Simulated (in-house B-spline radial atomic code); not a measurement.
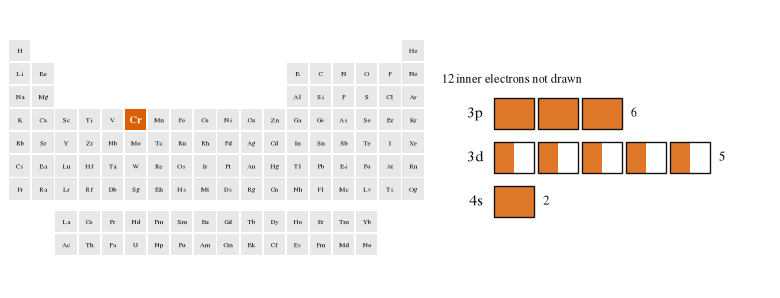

Figure 1. Left, the place of chromium in the periodic table; right, the outer shells as the input fills them: a box for each of the 2l + 1 orbitals, shaded by the share of the shell that is filled, with the electron count at the right.

**RPA and GW calculation, with input and output: Cr⁻**

- system: Cr⁻, configuration [Ar] 3d5 4s2.
- method: RPA, second-order and SOSEX correlation energies and G0W0 (contour deformation) on a scalar-relativistic (spin-free one-electron X2C) mean field, all electrons, B-spline basis (in-house B-spline radial atomic code)

Input file:
```
Z = 24
electrons = 25.0
configuration = [Ar] 3d5 4s2
hamiltonian = x2c
method = pbeh
lmax = 9
exact_exchange_fraction = 0.5
rms_radius = 3.6452
spin_polarised = True
box_radius = 60.0
intervals = 75
```

Hardware: 1 CPU thread, shared host.

Launched within a batch (the task file carries these settings):
```bash
python <driver script> task.json out
```

The program writes its results to a structured record and prints no log; tables and figures of this report are taken from that record.

Outcome:

- outcome: not converged
- wall time: 2.7 s

What went wrong:

The run did not meet its convergence test, so its last values are not results. Limits: the mean field did not converge.
